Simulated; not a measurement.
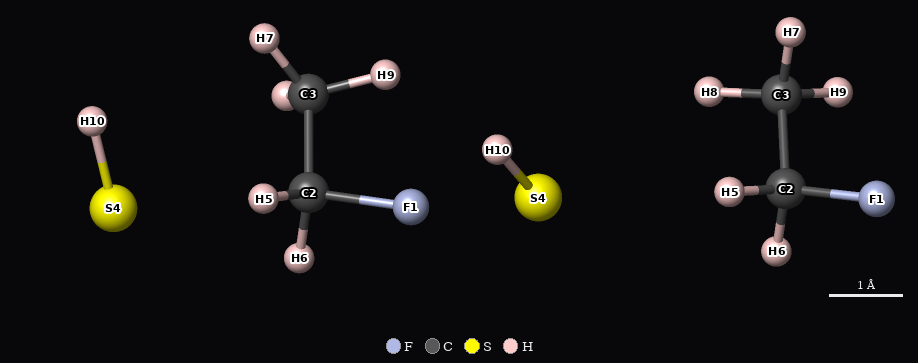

Two geometries of C2H6FS (charge −1) (started from a transition state, displaced along its imaginary mode), drawn at one scale. One is the start of a relaxation, the other its converged end. A ball-and-stick model, seen at a tilt.

These are results of RKS PBE0-D4/def2-TZVPD, not measurements. Set-up: force threshold 0.005 eV/Å; at most 200 steps.

**Which one is relaxed?**

The right one is the relaxed one. H7 moves most after the best rigid fit: 0.96 Å. Largest moves by element: H 0.96 Å, S 0.76 Å, C 0.29 Å, F 0.29 Å. Near-neighbour distances that change, for instance: C2–S4 2.785 → 3.692 Å, F1–C2 1.513 → 1.411 Å, C2–H5 1.126 → 1.091 Å, C2–H6 1.123 → 1.091 Å. Among the angles between lasting bonds that change: C2–C3–H9 100.3° → 111.1°, C2–C3–H8 115.2° → 106.7°, F1–C2–H6 102.1° → 107.5°. Among other motions, groups turn about C2–C3 by about 55°. Over 26 accepted moves (30 points after the start) the energy falls by 14.1 kcal/mol. The largest force component goes from 1.1 to 0.00051 eV/Å. The line search rejected the trial steps at points 11, 15, 21, 29 of the run, counted from 0. The forces were under the threshold at step 27 (counted from 0), but the run went on from there. The run took 2.2 min on 4 threads of AMD EPYC 7R43 64-Core, on a shared host.
